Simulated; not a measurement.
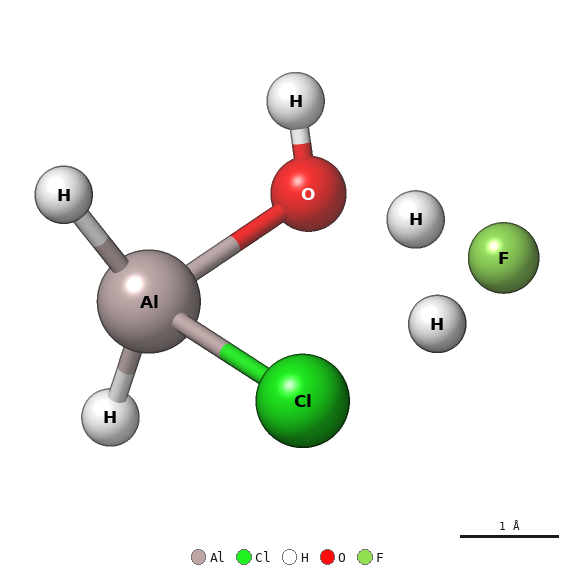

The picture shows the input geometry.

Input:

```yaml
crystal:
  periodic: [false, false, false]
  atoms:
    - {symbol: Al, position_ang: [-0.838748, -0.117761, -1.198062]}
    - {symbol: Cl, position_ang: [0.581072, -2.085698, -0.261812]}
    - {symbol: H, position_ang: [-0.192533, 0.257201, -2.580464]}
    - {symbol: H, position_ang: [-2.334512, -0.390469, -0.781619]}
    - {symbol: H, position_ang: [0.786760, 0.668173, 1.051649]}
    - {symbol: O, position_ang: [-0.077781, 1.243962, 0.320254]}
    - {symbol: H, position_ang: [1.301131, -1.032782, 0.935082]}
    - {symbol: F, position_ang: [1.558241, -0.072643, 1.602885]}
    - {symbol: H, position_ang: [-0.783628, 1.530117, 0.911988]}
basis:
  gaussian: {orbitals: def2-SVP}
hamiltonian: {xc: pbe0, dispersion: d4}
saddle:
  f_tol: 0.04
  max_steps: 70
  order_check: false
  mode_guess:
    - [-0.1963, 1.3822, 0.3375]
    - [0.9575, -0.1547, 1.0442]
    - [0.0000, 0.0000, 0.0000]
    - [0.0000, 0.0000, 0.0000]
    - [1.3217, -1.0689, 1.0338]
    - [-1.0301, -0.1723, -1.2732]
    - [-0.6264, -1.4038, -1.2419]
    - [-0.4264, 1.4175, 0.0996]
    - [0.0000, 0.0000, 0.0000]
```

Result (its end):

```
mean field -23944.08191942 eV, -879.9287806572 hartree, gradient 2.6e-5 eV, S^2 0.000000; 0 other end points of the search recorded, 0 dependent functions left out
the calculation of the forces begins
reference -23944.08195403 eV, -879.9287819291 hartree; 26, 26 occupied and 63, 63 virtual orbitals, 897 factors
these checks for a lower state are left out or cut short: stability, starts, cluster_reference, orbital_swaps, neighbouring_geometries, increment
897 factors; integrals over basis functions are off by at most 2.6e-4 eV
mean field -23944.08160584 eV, -879.9287691334 hartree, gradient 2.0e-6 eV, S^2 0.000000; 0 other end points of the search recorded, 0 dependent functions left out
the calculation of the forces begins
reference -23944.08164047 eV, -879.9287704060 hartree; 26, 26 occupied and 63, 63 virtual orbitals, 897 factors
these checks for a lower state are left out or cut short: stability, starts, cluster_reference, orbital_swaps, neighbouring_geometries, increment
897 factors; integrals over basis functions are off by at most 2.6e-4 eV
mean field -23944.08127311 eV, -879.9287569055 hartree, gradient 1.2e-6 eV, S^2 0.000000; 0 other end points of the search recorded, 0 dependent functions left out
the calculation of the forces begins
reference -23944.08130774 eV, -879.9287581782 hartree; 26, 26 occupied and 63, 63 virtual orbitals, 897 factors
these checks for a lower state are left out or cut short: stability, starts, cluster_reference, orbital_swaps, neighbouring_geometries, increment
897 factors; integrals over basis functions are off by at most 2.6e-4 eV
mean field -23944.08249731 eV, -879.9288018941 hartree, gradient 9.5e-7 eV, S^2 0.000000; 0 other end points of the search recorded, 0 dependent functions left out
the calculation of the forces begins
reference -23944.08253192 eV, -879.9288031660 hartree; 26, 26 occupied and 63, 63 virtual orbitals, 897 factors
saddle step  70: F+E_penalty+E_count = -23944.14568752 eV  max|allowed force component| = 5.734e-2 eV/Å  curvature = +0.1134 eV/Å²  mode residual = 7.44e-1 eV/Å²  Δτ_max = 0.0553 Å  (1 rotations, 4 force calls, 60 SCF iters)  cluster: 3 rotations left out, max|force component along them| = 1.377e-7 eV/Å
Error: the saddle search did not converge after 70 steps: max|allowed force component| = 5.73e-2 eV/Å (threshold 4.0e-2). At the last step the curvature along the mode is +0.113 eV/Å² (extrapolated from the last rotation, not read by a force call), not resolved as negative, so the search is still climbing. That curvature's residual is 7.44e-1 eV/Å². Where the curvature misses the negative of `saddle.curvature_tol` by less than that, a larger `saddle.rotation.max_rotations` or a tighter `saddle.rotation.residual_tol` may find a negative one. To go on, start nearer the saddle, give a better `saddle.mode_guess`, or set a larger `saddle.max_steps` (a set value also replaces the default of 250 for a search that goes on from a second negative curvature), or search again from the last step's geometry and mode. From 64 of its steps before the last this search moved with no negative curvature along its mode to follow. A search started from a geometry of this one does not count those moves and, where it converges, warns only of its own. Where this run's directory can be resumed (`checkpoint.write`), a resume goes on for up to `saddle.max_steps` more
F+E_penalty+E_count at the last step = -23944.14568752 eV
to start another search from the last step: its geometry and its mode (saddle.mode_guess, Cartesian):
  atoms:
    - { symbol: Al, position_ang: [-0.86963614, 0.76943985, -0.85669206] }
    - { symbol: Cl, position_ang: [0.41754734, -5.33013319, -1.03788975] }
    - { symbol: H, position_ang: [0.19953435, 0.50014351, -1.98309981] }
    - { symbol: H, position_ang: [-2.38702500, 0.31453435, -0.86923918] }
    - { symbol: H, position_ang: [0.98925256, 2.43733070, 1.29020432] }
    - { symbol: O, position_ang: [-0.30944164, 1.65055374, 0.52084395] }
    - { symbol: H, position_ang: [1.42899184, -5.11939645, -0.27335942] }
    - { symbol: F, position_ang: [1.43475947, 2.92144720, 1.95991265] }
    - { symbol: H, position_ang: [-0.90398076, 1.85618028, 1.24922030] }
  mode_guess:
    - [-0.06254787, 0.12058830, -0.00009257]
    - [0.08568366, -0.61265606, -0.08551202]
    - [-0.10164467, 0.04734139, -0.02149544]
    - [-0.06795383, 0.11198247, -0.02377276]
    - [0.10936967, 0.26610755, 0.14215685]
    - [-0.00555422, 0.13662259, -0.02847412]
    - [0.08166105, -0.52099853, -0.10611800]
    - [-0.00093306, 0.31584166, 0.16616844]
    - [-0.03808073, 0.13517063, -0.04286037]
```

The run did not converge.

Run time: the run behind this (9 atoms in its input) lasted 3.1 min of wall time on 4 threads (processor not recorded). The program was a development build.
